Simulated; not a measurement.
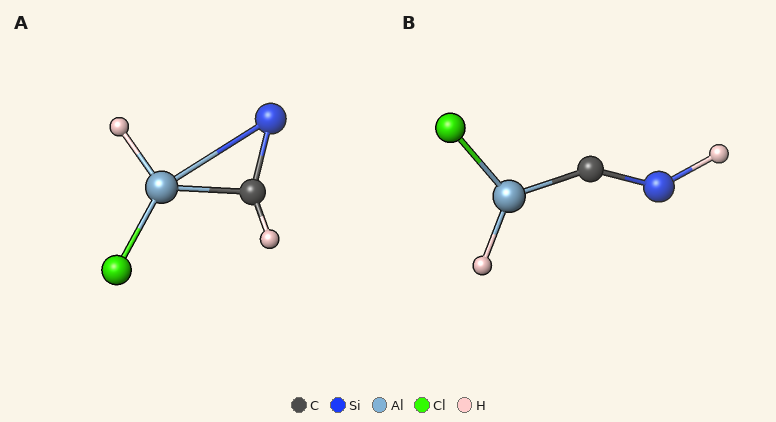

2 stationary structures of one formula. Geometries: PBE0-D4/def2-TZVP. Electronic energies: PBE-D4/def2-TZVPP, without zero-point energy. No frequency run is at hand to confirm each as a minimum.

Rank them by energy, lowest first.

Answer. A is lowest (Cs); B lies 1.747 eV above it (Cs).

Give E(B) − E(A) in eV at these levels too: B3LYP-D4/def2-TZVPP; RHF-CCSD(T) (frozen core)/def2-TZVPP; ωB97M-V/def2-TZVPP; PBE0-D4/def2-TZVP; PBE-D4/def2-TZVPP; r2SCAN-D4/def2-TZVPP; PBE0-D4/def2-TZVPP.

```json
{"level": "B3LYP-D4/def2-TZVPP", "E(B) − E(A) (eV)": "+1.816"}
{"level": "RHF-CCSD(T) (frozen core)/def2-TZVPP", "E(B) − E(A) (eV)": "+1.675"}
{"level": "ωB97M-V/def2-TZVPP", "E(B) − E(A) (eV)": "+2.072"}
{"level": "PBE0-D4/def2-TZVP", "E(B) − E(A) (eV)": "+1.930"}
{"level": "PBE-D4/def2-TZVPP", "E(B) − E(A) (eV)": "+1.747"}
{"level": "r2SCAN-D4/def2-TZVPP", "E(B) − E(A) (eV)": "+1.753"}
{"level": "PBE0-D4/def2-TZVPP", "E(B) − E(A) (eV)": "+1.933"}
```

Time and hardware: 14 timed runs behind this (inputs of 6 atoms) took 2 to 37 s of wall time each (median 4 s), on 2 threads of Arm Neoverse V2. The hosts were shared, and the program was a development build.
